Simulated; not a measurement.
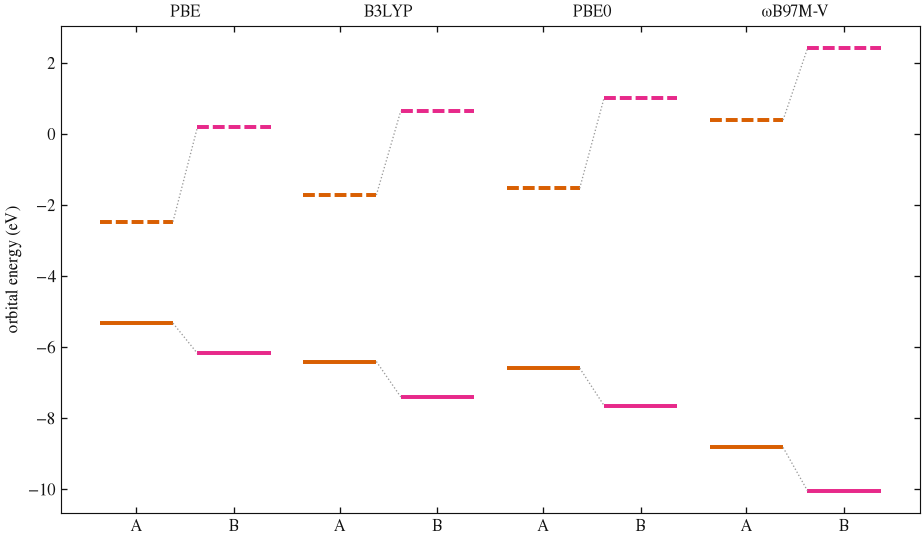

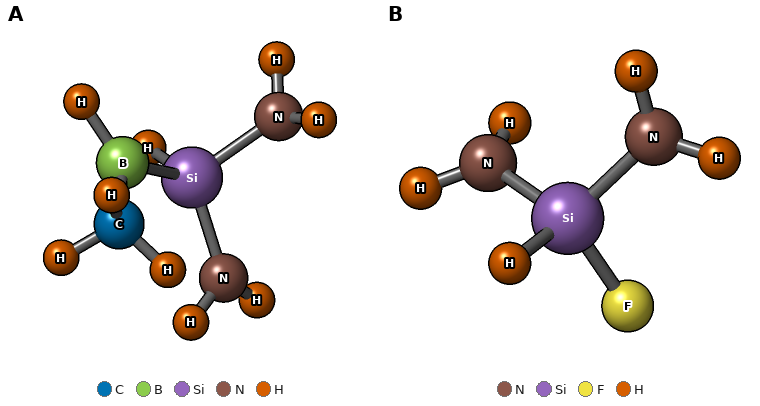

One change: A, CH₉BN₂Si (SMILES CB[SiH](N)N), becomes B, SiN₂H₅F (SMILES N[SiH](N)F). CH₄B (bound through B) on Si is replaced by F. HOMO (solid) and LUMO (dashed) computed in def2-TZVPP at PBE0-D4/def2-TZVP geometries, both minima by their frequencies, gas phase. Empty levels above zero depend strongly on the basis.

Q: What does the change do to HOMO and LUMO?

A: PBE: the HOMO falls by 0.85 eV, the LUMO rises by 2.66 eV, and the separation goes from 2.86 to 6.36 eV. B3LYP: the HOMO falls by 1.00 eV, the LUMO rises by 2.37 eV, and the separation goes from 4.68 to 8.05 eV. PBE0: the HOMO falls by 1.06 eV, the LUMO rises by 2.55 eV, and the separation goes from 5.06 to 8.67 eV. ωB97M-V: the HOMO falls by 1.22 eV, the LUMO rises by 2.02 eV, and the separation goes from 9.21 to 12.45 eV.

Q: Do the functionals agree on the effect?

A: They agree on the direction for both levels; the HOMO shift lies between −1.22 and −0.85 eV and the LUMO shift between 2.02 and 2.66 eV, while the separations themselves differ by up to 6.4 eV between functionals.

Known limits of this run: one conformer of each flexible molecule.
